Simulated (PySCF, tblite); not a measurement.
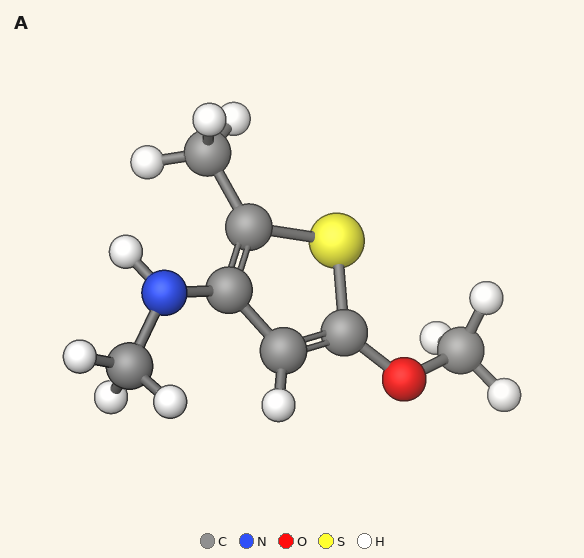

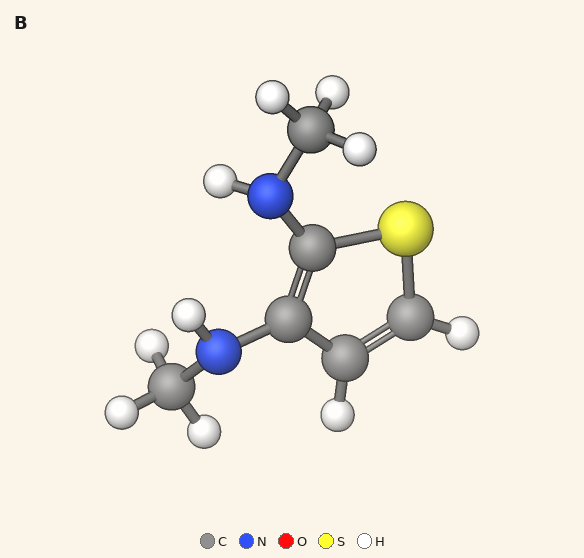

Two related species, optimised with GFN2-xTB; properties computed with PySCF 2.14.0. Both: charge 0, singlet.

> Identify both.

A is C7H11NOS (CNc1cc(OC)sc1C), B is C6H10N2S (CNc1ccsc1NC).

Compare them. With PBE0/pcSseg-1: dipole moment (D), HOMO–LUMO gap (eV), HOMO energy (Kohn–Sham orbital) (eV), shielding of S (ppm), Hirshfeld charge of S (e), IAO charge of S (e). With GFN2-xTB: mean S–C length (Å).

| quantity | A | B |
| --- | --- | --- |
| dipole moment (D) | 0.99 | 2.22 |
| HOMO–LUMO gap (eV) | 5.60 | 5.26 |
| HOMO energy (Kohn–Sham orbital) (eV) | −5.13 | −5.06 |
| shielding of S (ppm) | 351.2 | 337.6 |
| Hirshfeld charge of S (e) | 0.06 | 0.07 |
| IAO charge of S (e) | 0.24 | 0.28 |
| mean S–C length (Å) | 1.740 | 1.734 |

Each is one conformer, and GFN2-xTB frequency runs at these geometries show minima.

Time and hardware: 4 timed runs behind this (inputs of 19 to 21 atoms) took 0.79 to 51 s of wall time each, on one thread of Arm Neoverse V1. The hosts were shared with other jobs, which can slow a run.
